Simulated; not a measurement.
## CH₂O₂: single-point calculation

CH₂O₂, multiplicity 3, computed with SVWN5/STO-3G, UKS.

The geometry is that of the parent species in another charge or spin state. The geometry comes from this level: PBE0-D4/def2-TZVP.

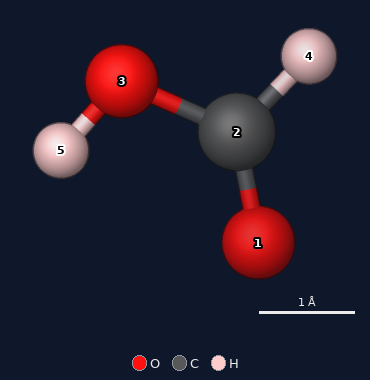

The structure (ball-and-stick view, seen on its broad side; atoms are numbered from 1 in the order of the input).

The input:
```yaml
crystal:
  periodic: [false, false, false]
  atoms:
    - {symbol: O, position_ang: [-0.387130, -0.425720, 1.205310]}
    - {symbol: C, position_ang: [-0.230880, -0.347230, 0.024010]}
    - {symbol: O, position_ang: [0.456980, 0.613310, -0.598030]}
    - {symbol: H, position_ang: [-0.631770, -1.055030, -0.715060]}
    - {symbol: H, position_ang: [0.792790, 1.214660, 0.083770]}
basis:
  gaussian:
    orbitals: STO-3G
total_charge: 0
magnetization:
  spin_polarized: true
  initial_magnetization: 2
hamiltonian:
  xc: {name: SVWN5}
accuracy: high
```

Command:
```bash
dft run molecule.yaml --threads 1 --pin off --max-ram 3480MiB --events-out events.jsonl --progress --plain --runs-dir runs
```

Output:
```
Functional definition: SVWN5
  name "SVWN5"
  exchange = slater_x
  correlation = vwn5_c
300 factors; integrals over basis functions are off by at most 3.1e-8 eV
mean field evaluation 1: about -5047.5644 eV, gradient 5.5e0 eV
mean field evaluation 2: about -5044.0891 eV, gradient 2.0e1 eV
mean field evaluation 4: about -5047.7957 eV, gradient 1.1e0 eV
mean field evaluation 8: about -5047.7614 eV, gradient 4.5e-2 eV
mean field evaluation 16: about -5047.7614 eV, gradient 5.5e-7 eV
mean field -5047.76144266 eV, -185.5018115221 hartree, gradient 1.9e-8 eV, S^2 2.000636; 3 other end points of the search recorded, 0 dependent functions left out
reference -5047.76144415 eV, -185.5018115771 hartree; 13, 11 occupied and 4, 6 virtual orbitals, 300 factors
Total energy: -5047.76144415 eV, -185.5018115771 hartree
```

Key numbers:

```json
{"quantity": "outcome", "value": "converged"}
{"quantity": "total energy", "value": "−185.501812 hartree"}
{"quantity": "basis functions", "value": "17"}
{"quantity": "⟨S²⟩", "value": "2.001"}
{"quantity": "SCF solution under orbital rotations", "value": "stable"}
{"quantity": "hardware", "value": "1 thread of AMD EPYC (Zen 4), 64 GiB of memory available, shared host"}
{"quantity": "wall time", "value": "0.72 s"}
{"quantity": "peak memory", "value": "0.12 GiB"}
```
